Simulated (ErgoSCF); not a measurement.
**BH2O (SMILES B[O]) at UB3P86(VWN5)/6-311+G(d,p)**

Aim: the vertical doublet–quartet gap of BH2O at UB3P86(VWN5)/6-311+G**, from 2 runs. 

The results are computed with ErgoSCF 3.8.

2 further runs of the same task are left out: 1 that didn't finish, 1 set aside as unsound or not needed.

## Step 1: The structure to begin with

BH2O: 4 atoms, total charge 0, spin state doublet. As SMILES, `B[O]`. The shape is that of a PBE0-D4/def2-TZVP optimisation.

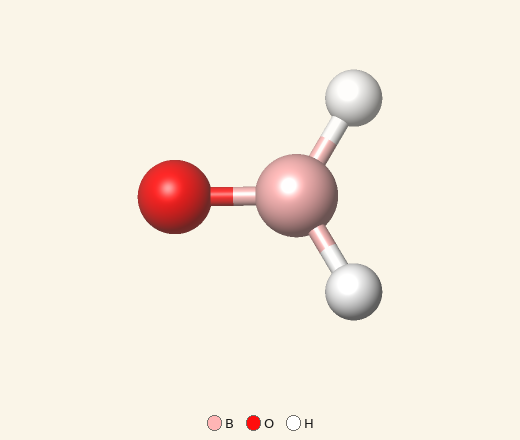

The structure, seen from a chosen angle (boron pink, oxygen red, hydrogen white).

## Step 2: The energy at UB3P86(VWN5)/6-311+G(d,p)

The input, job.ego:

```
set_nthreads(1)
molecule_inline Angstrom
B       -0.001100      -0.010300      -0.015100
O        1.025300      -0.340800       0.676900
H       -1.052600      -0.587700       0.151600
H        0.083900       0.878500      -0.833600
EOF
scf.convergence_threshold = 1e-06
spin_polarization = 1
scf.output_mulliken_pop = 1
scf.use_diagonalization = 1
basis = "6-311+G**"
scf.max_number_of_iterations = 100
tmpdir = "."
run "B3P86"
```

The basis set 6-311+G** is read from a file made from the Basis Set Exchange's data (not shown).

Started as:

```sh
ergo < job.ego
```

The program printed:

```text
[...]
INDF Weighted mixed functional:
[...]
INSC Energy   1 =        -41.69499865025
[...]
INDE E_LUMO =         -0.18245617965
[...]
INSC Energy  16 =       -101.24668667007  ( diff     -0.000000000092101 )
[...]
RESC CONVERGED after  16 iterations.
RESC FINAL ENERGY:       -101.24668667007
RESC FINAL <S2> =          0.75808091695
[...]
INSC SCF: dipole_moment_x [atomic units] =      -0.50414321
INSC SCF: dipole_moment_y [atomic units] =       0.16232491
INSC SCF: dipole_moment_z [atomic units] =      -0.33988295
[...]
```

It took 9.6 s on 1 thread of Arm Neoverse V2, shared host.

## Step 3: The quartet, same level

The input, run.inp:

```
set_nthreads(1)
molecule_inline Angstrom
B       -0.001100      -0.010300      -0.015100
O        1.025300      -0.340800       0.676900
H       -1.052600      -0.587700       0.151600
H        0.083900       0.878500      -0.833600
EOF
spin_polarization = 3
scf.use_diagonalization = 1
scf.output_mulliken_pop = 1
basis = "6-311+G**"
tmpdir = "."
scf.max_number_of_iterations = 100
scf.convergence_threshold = 1e-06
run "B3P86"
```

The basis set 6-311+G** is read from a file made from the Basis Set Exchange's data (not shown).

Started as:

```sh
ergo run.inp
```

The program printed:

```text
[...]
INDF Weighted mixed functional:
[...]
INSC Energy   1 =        -41.74360645227
[...]
INDE E_LUMO =         -0.28044331035
[...]
INSC Energy  46 =       -101.00392881935  ( diff     -0.000000000549747 )
[...]
RESC CONVERGED after  46 iterations.
RESC FINAL ENERGY:       -101.00392881935
RESC FINAL <S2> =          3.75705212556
[...]
INSC SCF: dipole_moment_x [atomic units] =       0.12928417
INSC SCF: dipole_moment_y [atomic units] =      -0.04153670
INSC SCF: dipole_moment_z [atomic units] =       0.08707848
[...]
```

Wall time 27 s (1 thread of Arm Neoverse V2, shared host).

## Step 4: What came out

At UB3P86(VWN5)/6-311+G**:

| quantity | value |
| --- | --- |
| doublet: total energy | -101.24669 Eh |
| doublet: dipole moment | 1.60 D |
| doublet: ⟨S²⟩ | 0.758 |
| quartet: total energy | -101.00393 Eh |
| quartet: dipole moment | 0.41 D |
| quartet: ⟨S²⟩ | 3.757 |
| vertical energy of the quartet above the doublet | 6.606 eV |

At this shape the quartet lies 6.61 eV (637 kJ/mol) above the doublet.
